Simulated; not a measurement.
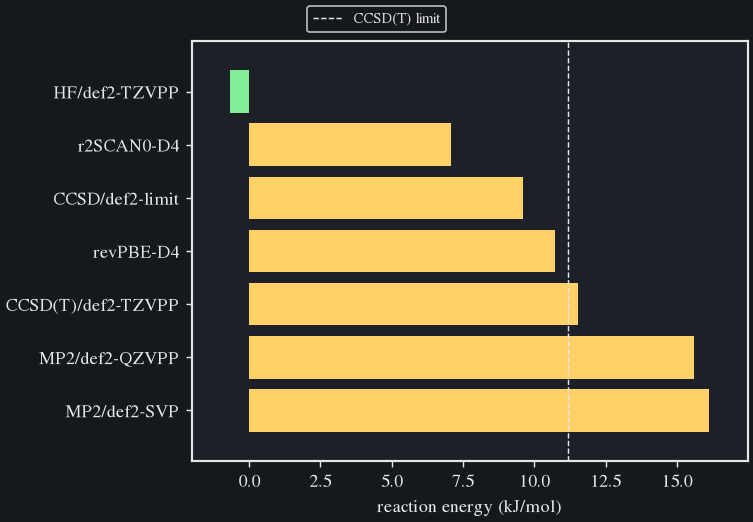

Electronic reaction energy of C₂H₅BO₂ (OC1(O)BC1) + HF (F) → C₂H₄BFO (OC1(F)BC1) + H₂O (O) (SMILES in brackets) at several levels (functionals in def2-TZVPP unless a basis is named), isolated molecules at PBE0-D4 triple-zeta geometries, minima by their frequencies, no zero-point or thermal terms. The line is frozen-core CCSD(T) at the basis limit (MP2 extrapolated from triple and quadruple zeta, plus CCSD(T) less MP2 in a smaller set). The distance of CCSD(T)/def2-TZVPP, MP2/def2-QZVPP and MP2/def2-SVP to the limit includes basis error.

**What do zero-point energy and temperature add?**

Zero-point change −1.9 kJ/mol; at 298.15 K and 1 bar the CCSD(T) limit plus thermal terms gives an enthalpy of reaction of 9.9 and a free energy of 6.2 kJ/mol (harmonic PBE0-D4 modes, ideal gas).

**Give the values.**

| level | kJ/mol | less CCSD(T) limit |
| --- | --- | --- |
| HF/def2-TZVPP | −0.7 | −11.9 |
| r2SCAN0-D4 | 7.1 | −4.1 |
| CCSD/def2-limit | 9.6 | −1.6 |
| revPBE-D4 | 10.7 | −0.5 |
| CCSD(T)/def2-TZVPP | 11.5 | 0.3 |
| MP2/def2-QZVPP | 15.6 | 4.4 |
| MP2/def2-SVP | 16.1 | 5.0 |
| CCSD(T) limit | 11.2 | 0.0 |
